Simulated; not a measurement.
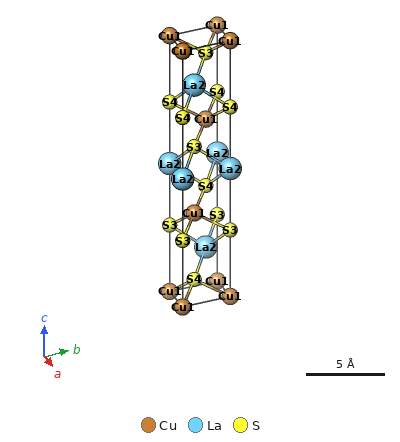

Fig. 1: The structure (ball-and-stick view of the cell 3 times as large as that of the calculation, set on its symmetry axes, seen slightly off an axis; atoms are numbered from 1 in the order of the input). An atom can appear more than once, as a periodic image. Near neighbours in the periodic cell (some may lie outside the picture): Cu has 6 S at 2.70 Å; La has 6 S at 2.87 Å; S has 3 Cu at 2.70 Å and 3 La at 2.87 Å.

LaCuS2: single-point calculation (part 1 of 2)

LaCuS2 (R-3m, 4 atoms in the cell), computed with DFT, HSE06, plane waves, PAW, no spin polarisation (unnamed code).

The structure was built on a prototype by a generator; it need not be a known phase. The geometry comes from this level: r2SCAN. Figures and captions count atoms from 1; the log counts them from 0 in places.

The input:
```yaml
crystal:
  lattice:
    - [2.0659896073, 1.1927996559, 5.7030646401]
    - [-2.0659896073, 1.1927996559, 5.7030646401]
    - [0.0, -2.3855993118, 5.7030646401]
  atoms:
    - { symbol: Cu, position: [1.0, 0.0, 0.0] }
    - { symbol: La, position: [0.5, 0.5, 0.5] }
    - { symbol: S, position: [0.2596595099, 0.2596595099, 0.2596595099] }
    - { symbol: S, position: [0.7403404901, 0.7403404901, 0.7403404901] }
kpoints:
  mp_grid: { grid: [4, 4, 4] }
  band_path:
    path:
      - [0.0, 0.0, 0.0]
      - [0.5, 0.5, 0.5]
      - [0.8041706714, 0.1958293286, 0.5]
      - [0.5, -0.1958293286, 0.1958293286]
      - [0.5, 0.0, 0.0]
      - [0.3479146643, -0.3479146643, 0.0]
      - [0.6520853357, 0.0, 0.3479146643]
      - [0.5, 0.0, 0.5]
      - [0.244792, -0.5, -0.244792]
      - [0.0, 0.5, 0.5]
      - [0.0, 0.25, 0.25]
    npoints: 1
hamiltonian:
  xc: hse06
scf:
  occupations: { method: fixed }
  n_extra_bands: 5
output:
  forces: true
  stress: true
  eigenvalues: true
  write_density: true
  write_potential: true
  elf: true
  volumetric_format: npy
```

Hardware: 4 threads of Arm Neoverse V1, 24 GiB of memory available, shared host.

Launch command:
```bash
dft run input.yaml --threads 4 --pin off --max-ram 3686MiB --backend cpu --events-out ev --progress --plain --runs-dir out
```

Output:
```
Warning: output.stress: scf.convergence.dr2_threshold = 1e-7 eV (the SCF's general default) is looser than the 4e-10 eV advised for a printed stress (1e-10 eV for each atom of the cell: 4). What an SCF threshold leaves in a stress goes as its square root, and in the free energy as the threshold itself, and one threshold admits the most on a small cell: of the crystals measured, under no hybrid functional and no lock of the moments, on runs that ended without the residual-converged pass, on stresses that held no estimate of that error, the worst erred by over 100 MPa in a component at 1e-7 eV an atom and by under 5 at 1e-10. Set scf.convergence.dr2_threshold to 4e-10 eV or tighter. The threshold is an SCF's pass mark: one that does not reach it within its budget of iterations ends unconverged, or closes short of it on a stop that the run arms, and scf.convergence.dr2_threshold's page says what that costs each kind of run
Warning: output.stress: scf.exx.energy_threshold = 1e-6 eV is looser than the 4e-8 eV advised for a stress under a hybrid functional (1e-8 eV for each atom of the cell: 4). Every SCF of the exchange loop can meet its threshold on dr2 while the loop round them stops early: no threshold on dr2 bounds what that leaves in the stress. Set scf.exx.energy_threshold to 4e-8 eV or tighter. The threshold is the loop's pass mark: a loop that does not reach it within its budget of cycles ends unconverged, and scf.exx.energy_threshold's page has the law
basis.fft_grid_basis auto: the FFT boxes are laid along the combinations [[1, -1, 0], [0, 1, 0], [0, -1, 1]] of the cell's own vectors, 4.132, 6.182 and 4.132 Å long. The dense box has 30×45×30 points. Along the cell's own vectors, as sized, it would have 45×45×45, 2.25 times as many. Of the 12 symmetry operations that the crystal satisfies within crystal.symmetry.tolerance (time reversal apart; of a slab, those that keep its plane) the dense box along the cell's own vectors carries 12, and the one as laid loses 8 of those. basis.fft_grid_basis: typed keeps the cell's own vectors: state it where this run's energies or levels are differenced outside the engine with another run's, or held beside a run that keeps those vectors. Those combinations have planes normal to reciprocal vector 3, as the cell's own vectors have. Each planar average written beside output.write_density, output.write_potential has a row for each plane of the box: 30. The volumetric files lie along those combinations, not along the cell's own vectors: a cube or XSF file states them, and fields.json those of NumPy files.
scf.n_extra_bands = 5 over 21 filled bands (N_el = 42.0): the run solves 26 bands
Engine: dft, aarch64-unknown-linux-gnu
Pseudopotentials: kind: paw
Pseudopotential: Cu, paw, valence charge 19, recommended cutoff 420 eV (normal), Cu.paw
Pseudopotential: La, paw, valence charge 11, recommended cutoff 420 eV (normal), La.paw
Pseudopotential: S, paw, valence charge 6, recommended cutoff 420 eV (normal), S.paw
Functional definition: HSE06
  parameter a = 0.25
  parameter omega = 0.11/bohr
  exchange = pbe_x - a*pbe_x_sr(omega) + a*exact_x_sr(omega)
  correlation = pbe_c
davidson cushion auto → on  (no smearing: the cushion is to keep the highest requested band from converging to the state above it; pin scf.eigensolver.cushion to override)
Crystal: 4 atoms, lattice volume = 84.325 Å³
Basis set: ecut = 420 eV, 1633 PW (Γ), FFT grids on a1−a2, a2, −a2+a3, exchange–correlation on 60×90×60 points (8 copies of the dense FFT grid, shifted against one another)
Bands: 26, of which v1, the nominal top of the filled ones, is band 21 counted from 1 (20 counted from 0)
Symmetry: 12 space group operations
Space group: R-3m (ITA 166), of the structure as read, at distance tolerance 4.4e-5 Å
k-points: 13 of 64
Non-local potential: Cu, projectors of the file, l = 0: 3, l = 1: 2, l = 2: 3, l = 3: 1
Non-local potential: La, projectors of the file, l = 0: 3, l = 1: 2, l = 2: 2, l = 3: 3
Non-local potential: S, projectors of the file, l = 0: 2, l = 1: 2, l = 2: 2
PAW form: soft (Blöchl's): semilocal exchange-correlation on the pseudo side does not see the compensation charge
PAW frozen core: Cu, regenerated for the run's functional, and the local potential with it (the file was generated under x = pbe(κ = 0.804, μ = 0.2195149727645171), c = pbe(β = 0.06672455060314922))
PAW frozen core: La, regenerated for the run's functional, and the local potential with it (the file was generated under x = pbe(κ = 0.804, μ = 0.2195149727645171), c = pbe(β = 0.06672455060314922))
PAW frozen core: S, regenerated for the run's functional, and the local potential with it (the file was generated under x = pbe(κ = 0.804, μ = 0.2195149727645171), c = pbe(β = 0.06672455060314922))
PAW one-centre angular grid: Cu, 590 points (default); XC on 64 Gauss nodes
PAW one-centre angular grid: La, 590 points (default); XC on 64 Gauss nodes
PAW one-centre angular grid: S, 110 points (default); XC on 64 Gauss nodes
Initial density: superposition of atomic densities (neutral atoms: chi_scale 0, normalization atom), corrected by the library's trained network
Initial wavefunctions: pseudopotential atomic-orbital guess
Functional: x = pbe(κ = 0.804, μ = 0.2195149727645171), c = pbe(β = 0.06672455060314922), warm-up for x = pbe(κ = 0.804, μ = 0.2195149727645171) + 0.25 (exact − pbe) at short range (hse, ω = 0.20786987370883472 Å⁻¹), c = pbe(β = 0.06672455060314922); HSE06 as pw.x's `hse` composes it (authors' and Libxc's form: `xc: wpbeh`)
SCF iter   1: F=—  HF=-14684.256436 eV  |F-HF|=—  |Δ(HF+E_count)|=         —  Δρ=2.24e-3  dr2=3.97e-3  ethr=1.77e-3  ⟨swp⟩=7.2  Hψ=1705  notcnv=0
preconditioner: auto → none  [insulator: Δε(μ)=1.457 eV  Ē_g=8.405 eV  n_scr=22 (ndim 8)  ℏωp=22.9 eV  f_vac=0.000]
SCF iter   2: F=—  HF=-14684.260527 eV  |F-HF|=—  |Δ(HF+E_count)|=   4.09e-3  Δρ=1.55e-3  dr2=4.80e-3  ethr=9.46e-6  ⟨swp⟩=5.7  Hψ=1421  notcnv=0
SCF iter   3: F=—  HF=-14684.259608 eV  |F-HF|=—  |Δ(HF+E_count)|=   9.19e-4  Δρ=6.91e-4  dr2=4.94e-4  ethr=9.46e-6  ⟨swp⟩=4.8  Hψ=1012  notcnv=0
SCF iter   4: F=—  HF=-14684.259923 eV  |F-HF|=—  |Δ(HF+E_count)|=   3.14e-4  Δρ=1.76e-3  dr2=1.92e-3  ethr=1.18e-6  ⟨swp⟩=5.1  Hψ=1189  notcnv=0  recentre
iter 5 solved again at ethr=1.14e-7 eV; its pass at ethr=1.18e-6 eV (dr2=4.79e-5 eV) is discarded
SCF iter   5: F=-14684.259568 eV  HF=-14684.259612 eV  |F-HF|=4.39e-5  |Δ(HF+E_count)|=   3.11e-4  Δρ=1.84e-4  dr2=4.85e-5  ethr=1.14e-7  ⟨swp⟩=3.5  Hψ=1787  notcnv=0
SCF 1 stopped early in 5 iterations: F = -14684.259568 eV  dr2 = 4.85e-5
  greatest PAW one-centre occupation: 1.000 electrons in one spin orbital (limit 2), on the Cu atom at site 0 (counted from 0), in its partial waves of l = 0
Initial density: handed on by an earlier stage of this run
Initial wavefunctions: those handed on with the density
Functional: x = pbe(κ = 0.804, μ = 0.2195149727645171) + 0.25 (exact − pbe) at short range (hse, ω = 0.20786987370883472 Å⁻¹), c = pbe(β = 0.06672455060314922); HSE06 as pw.x's `hse` composes it (authors' and Libxc's form: `xc: wpbeh`)
Exchange kernel: α = 0.2500, screened, ω = 0.2079 Å⁻¹, Wigner–Seitz truncation, v(0) = 1038.2187 eV·Å³, q-mesh 4×4×4, nearest image of the exchange supercell L = 16.53 Å, pair-density grid 24×40×24, without the augmentation charges, whose exchange is taken in its separable form by FFT convolution over the k-point mesh (the finest that the files' search goes to), smooth part of the exact exchange by density-matrix convolution
Frozen-core exchange: fock
SCF iter   1: F=—  HF=-14689.599122 eV  |F-HF|=—  |Δ(HF+E_count)|=         —  Δρ=3.18e-2  dr2=7.60e-1  ethr=1.15e-6  ⟨swp⟩=14.5  Hψ=2491  notcnv=0
preconditioner: auto → none  [insulator: Δε(μ)=2.665 eV  Ē_g=11.342 eV  n_scr=22 (ndim 8)  ℏωp=22.9 eV  f_vac=0.000]
SCF iter   2: F=—  HF=-14689.641893 eV  |F-HF|=—  |Δ(HF+E_count)|=   4.28e-2  Δρ=3.54e-2  dr2=9.25e-1  ethr=1.15e-6  ⟨swp⟩=10.1  Hψ=2253  notcnv=0  defer=15
SCF iter   3: F=—  HF=-14689.428709 eV  |F-HF|=—  |Δ(HF+E_count)|=   2.13e-1  Δρ=3.20e-3  dr2=1.07e-2  ethr=1.15e-6  ⟨swp⟩=8.5  Hψ=1995  notcnv=0  defer=4
SCF iter   4: F=—  HF=-14689.463097 eV  |F-HF|=—  |Δ(HF+E_count)|=   3.44e-2  Δρ=1.68e-3  dr2=3.95e-3  ethr=1.15e-6  ⟨swp⟩=7.6  Hψ=1572  notcnv=0  defer=21
SCF iter   5: F=—  HF=-14689.462188 eV  |F-HF|=—  |Δ(HF+E_count)|=   9.09e-4  Δρ=9.10e-4  dr2=1.26e-3  ethr=1.15e-6  ⟨swp⟩=5.8  Hψ=1290  notcnv=0
SCF iter   6: F=—  HF=-14689.461952 eV  |F-HF|=—  |Δ(HF+E_count)|=   2.37e-4  Δρ=1.66e-4  dr2=1.74e-4  ethr=1.15e-6  ⟨swp⟩=5.2  Hψ=1045  notcnv=0  defer=4
SCF iter   7: F=—  HF=-14689.463017 eV  |F-HF|=—  |Δ(HF+E_count)|=   1.07e-3  Δρ=5.18e-4  dr2=1.79e-4  ethr=8.04e-8  ⟨swp⟩=7.1  Hψ=1448  notcnv=0  defer=10
SCF iter   8: F=—  HF=-14689.462976 eV  |F-HF|=—  |Δ(HF+E_count)|=   4.16e-5  Δρ=1.74e-4  dr2=2.39e-5  ethr=8.04e-8  ⟨swp⟩=3.8  Hψ=1001  notcnv=0
SCF iter   9: F=-14689.462970 eV  HF=-14689.462972 eV  |F-HF|=1.24e-6  |Δ(HF+E_count)|=   3.84e-6  Δρ=3.88e-5  dr2=6.07e-6  ethr=4.61e-8  ⟨swp⟩=3.0  Hψ=809  notcnv=0
SCF 2 stopped early in 9 iterations: F = -14689.462970 eV  dr2 = 6.07e-6
  Residual-converged pass: ⟨swp⟩=4.0  Hψ=1170  notcnv=0  max |occ|·‖R‖ = 6.4e-6 eV (tolerance 6.7e-6 eV)  dr2=5.71e-6  dr2_onsite=1.51e-7  max |Δocc| = 0.0e0
  greatest PAW one-centre occupation: 1.001 electrons in one spin orbital (limit 2), on the Cu atom at site 0 (counted from 0), in its partial waves of l = 1
hybrid outer 1: dexx = +4.227e-2 eV, tail = 1.53e-4 eV
Exchange kernel: α = 0.2500, screened, ω = 0.2079 Å⁻¹, Wigner–Seitz truncation, v(0) = 1038.2187 eV·Å³, q-mesh 4×4×4, nearest image of the exchange supercell L = 16.53 Å, pair-density grid 24×40×24, without the augmentation charges, whose exchange is taken in its separable form by FFT convolution over the k-point mesh (the finest that the files' search goes to), smooth part of the exact exchange by density-matrix convolution
Frozen-core exchange: fock
SCF iter   1: F=—  HF=-14689.461599 eV  |F-HF|=—  |Δ(HF+E_count)|=         —  Δρ=1.19e-4  dr2=1.73e-5  ethr=1.83e-6  ⟨swp⟩=6.3  Hψ=951  notcnv=0
preconditioner: auto → none  [insulator: Δε(μ)=2.369 eV  Ē_g=10.696 eV  n_scr=22 (ndim 8)  ℏωp=22.9 eV  f_vac=0.000]
SCF iter   2: F=—  HF=-14689.461597 eV  |F-HF|=—  |Δ(HF+E_count)|=   2.22e-6  Δρ=2.42e-5  dr2=5.71e-7  ethr=3.63e-8  ⟨swp⟩=5.2  Hψ=1116  notcnv=0  defer=3
SCF iter   3: F=—  HF=-14689.461599 eV  |F-HF|=—  |Δ(HF+E_count)|=   1.97e-6  Δρ=1.79e-5  dr2=2.29e-7  ethr=6.92e-10  ⟨swp⟩=7.1  Hψ=1398  notcnv=0  defer=19
SCF iter   4: F=—  HF=-14689.461599 eV  |F-HF|=—  |Δ(HF+E_count)|=   6.82e-8  Δρ=2.12e-6  dr2=7.17e-9  ethr=5.04e-10  ⟨swp⟩=4.8  Hψ=1030  notcnv=0  defer=8
SCF iter   5: F=—  HF=-14689.461599 eV  |F-HF|=—  |Δ(HF+E_count)|=   4.50e-8  Δρ=4.25e-6  dr2=1.15e-8  ethr=7.78e-12  ⟨swp⟩=7.2  Hψ=1452  notcnv=0  defer=37
SCF iter   6: F=-14689.461599 eV  HF=-14689.461599 eV  |F-HF|=1.31e-10  |Δ(HF+E_count)|=   3.04e-9  Δρ=4.29e-7  dr2=2.41e-10  ethr=7.78e-12  ⟨swp⟩=5.3  Hψ=1137  notcnv=0  defer=3
SCF 3 converged in 6 iterations: F = -14689.461599 eV  dr2 = 2.41e-10
  Residual-converged pass: ⟨swp⟩=3.0  Hψ=809  notcnv=0  max |occ|·‖R‖ = 6.2e-7 eV (tolerance 6.3e-7 eV)  dr2=2.39e-10  dr2_onsite=2.77e-11  max |Δocc| = 0.0e0
hybrid outer 2: dexx = +2.274e-6 eV, tail = 6.66e-8 eV, Δε = 6.49e-3 eV (about 1.85e-4 eV left of the loop's levels), ΔF = 7.87e-3 eV/Å (tail 1.08e-3)
Exchange kernel: α = 0.2500, screened, ω = 0.2079 Å⁻¹, Wigner–Seitz truncation, v(0) = 1038.2187 eV·Å³, q-mesh 4×4×4, nearest image of the exchange supercell L = 16.53 Å, pair-density grid 24×40×24, without the augmentation charges, whose exchange is taken in its separable form by FFT convolution over the k-point mesh (the finest that the files' search goes to), smooth part of the exact exchange by density-matrix convolution
Frozen-core exchange: fock
SCF iter   1: F=—  HF=-14689.461599 eV  |F-HF|=—  |Δ(HF+E_count)|=         —  Δρ=2.94e-6  dr2=4.84e-9  ethr=7.92e-10  ⟨swp⟩=8.8  Hψ=1011  notcnv=0
preconditioner: auto → none  [insulator: Δε(μ)=2.371 eV  Ē_g=10.698 eV  n_scr=22 (ndim 8)  ℏωp=22.9 eV  f_vac=0.000]
SCF iter   2: F=-14689.461599 eV  HF=-14689.461599 eV  |F-HF|=4.55e-10  |Δ(HF+E_count)|=  8.09e-10  Δρ=8.01e-7  dr2=7.16e-10  ethr=1.09e-11  ⟨swp⟩=4.4  Hψ=998  notcnv=0  defer=1
SCF 4 converged in 2 iterations: F = -14689.461599 eV  dr2 = 7.16e-10
  Residual-converged pass: ⟨swp⟩=3.0  Hψ=862  notcnv=0  max |occ|·‖R‖ = 1.2e-6 eV (tolerance 1.3e-6 eV)  dr2=7.21e-10  dr2_onsite=1.03e-10  max |Δocc| = 0.0e0
```

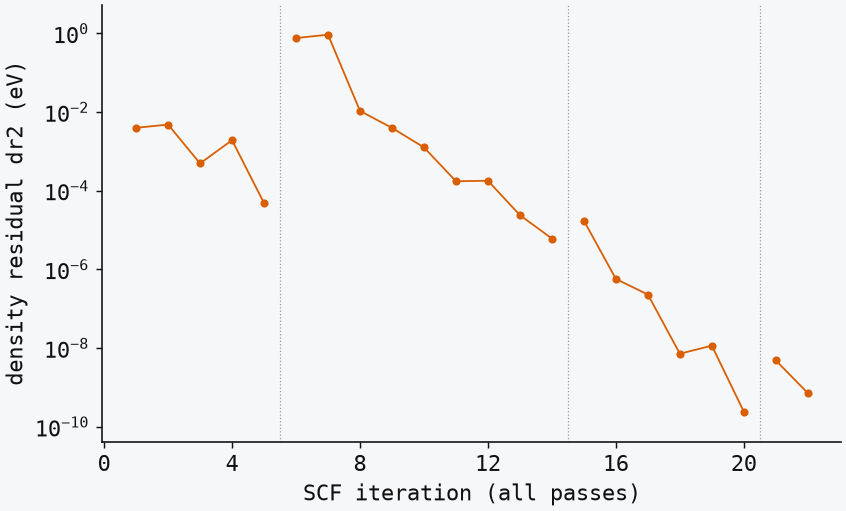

Fig. 2: Convergence of the self-consistent field: density residual dr2 against the SCF iteration. The run starts with a semilocal functional; after that each stretch between dotted lines is one SCF of the hybrid functional between two exact rebuilds of the exchange operator by the outer loop. Early passes are stopped at a loose threshold. The passes take 5, 9, 6 and 2 iterations.

```
hybrid outer 3: dexx = +1.572e-9 eV, tail = 1.66e-9 eV, Δε = 1.78e-4 eV (about 4.39e-5 eV left of the loop's levels), ΔF = 6.24e-5 eV/Å (tail 1.15e-4)
the search or the solves at the SCF's close seem to have found levels that the self-consistency loop had missed (the run counts 5). By its estimate they hold under 1e-12 electrons; where the run keeps them, the occupations were computed again with them
NSCF: frozen V_eff on 11 k-points
hybrid SCF converged: 3 outer / 17 inner (+5 warm-up), last move |dexx| = 1.57e-9 eV, tail = 1.66e-9 eV
Stability not checked: this state was not tested for a lower state beside it, because the functional holds exact exchange (a hybrid, or Hartree-Fock), whose exchange loop this test does not read (fock_operator; see scf.lower_state_search)
Free energy (F): -14689.461599 eV
Frozen-core exchange: fock
Harris-Foulkes:  -14689.461599 eV  (|F-HF|=4.55e-10)
Internal energy: -14689.461599 eV  (E = F + TS)
E sigma→0 (E₀):  -14689.461599 eV
Fermi energy:    9.014878 eV
--- Per-component energies (eV) ---
  E_band       = -557.273337
  E_kinetic    = 706.976834
  E_local      = -6361.868246  (includes V_loc(G=0)·N_el)
  E_nonlocal   = 568.857359
  E_hartree    = 2818.045050
  E_xc         = -339.301114
  E_vxc        = -349.198122  (∫ρ·V_xc dr)
  E_exx        = -154.269041  (= α·E_x^exact, valence–valence)
  E_paw        = -8236.549410  (= ΣΔE_a)
  E_vpaw       = -449.591440  (= ΣTr[D̂ρ^β])
  E_aug_tail   = 0.000284  (compensation charges beyond the density's cutoff)
  E_ewald      = -3690.771290
  E_core_change = -0.582025  (= ΣΔE_core)
  E_smearing   = -0.000000  (= −TS)
  E_closure    = 0.000001  (closes the sum)
  Σ components = -14689.461599   (vs F -14689.461599, Δ=-1.82e-12)
```

Run time: the HSE06 single point behind this (4 atoms in its input) took 78 s on 4 threads of Arm Neoverse V1. The machine was shared, and the unnamed code was a development build.
